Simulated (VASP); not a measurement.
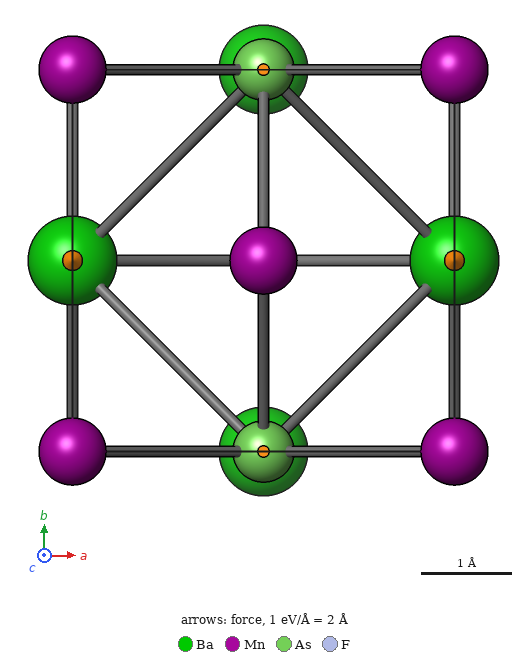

Starting geometry of crystalline BaMnAsF (a generated structure, set up in P4/nmm) with the computed forces as orange arrows. The picture is a ball-and-stick view of the cell of the calculation, seen along the c axis.

The run lets cell and atoms move.

These are results of Kohn-Sham DFT of a periodic cell, PBE, DFT+U, VASP PAW PBE potentials, recommended in VASP 6.6.1, not measurements.

Input
```
SYSTEM = BaMnAsF
  PREC = Accurate
  ENCUT = 600
  EDIFF = 1E-7
  ISMEAR = 0
  SIGMA = 0.02
  LREAL = .FALSE.
  LASPH = .TRUE.
  NELM = 120
  ALGO = Normal
  ISIF = 3
  LWAVE = .FALSE.
  LCHARG = .FALSE.
  ISPIN = 2
  MAGMOM = 0 0 5 -5 0 0 0 0
  LORBIT = 11
  LMAXMIX = 4
  LDAU = .TRUE.
  LDAUTYPE = 2
  LDAUL = -1 2 -1 -1
  LDAUU = 0 3.9 0 0
  LDAUJ = 0 0 0 0
  LDAUPRINT = 1
  GGA = PE
  IBRION = 2
  NSW = 80
  EDIFFG = -0.004
```

Command:
```bash
cat potpaw_PBE.64/Ba_sv/POTCAR potpaw_PBE.64/Mn_pv/POTCAR potpaw_PBE.64/As/POTCAR potpaw_PBE.64/F/POTCAR > POTCAR
mpirun -np 1 vasp_std > vasp.out
```

### Is this structure relaxed? If not, where do the atoms go?

It isn't relaxed: the largest force vector, on As atoms, is 0.51 eV/Å. The final displacements follow the starting forces only in part (cosine between the two patterns 0.61). The largest moves relative to the cell, 0.031 Å, are those of As atoms. Largest moves by element: As 0.031 Å, Ba 0.026 Å. F and Mn stay in place. The drawn cell changes as follows: a = b 4.264 → 4.372 Å (+2.5 %), c 9.559 → 9.739 Å (+1.9 %); the volume changes by +7.1 %. Some distances before and after: As–Ba 3.493 → 3.573 Å, As–Mn 2.591 → 2.670 Å, Ba–F 2.632 → 2.678 Å. The space group stays P4/nmm (No. 129). Over 10 geometry steps the energy falls by 0.167 eV per cell of the calculation. The largest force component goes from 0.51 to 0.0023 eV/Å. The pressure goes from 4.23 to 0.00 GPa.

Run time: the PBE+U cell relaxation behind this (8 atoms in its input) took 32 min of wall time on one MPI rank of Intel Xeon 6975P-C (Granite Rapids). The host was shared, so the time is rough.
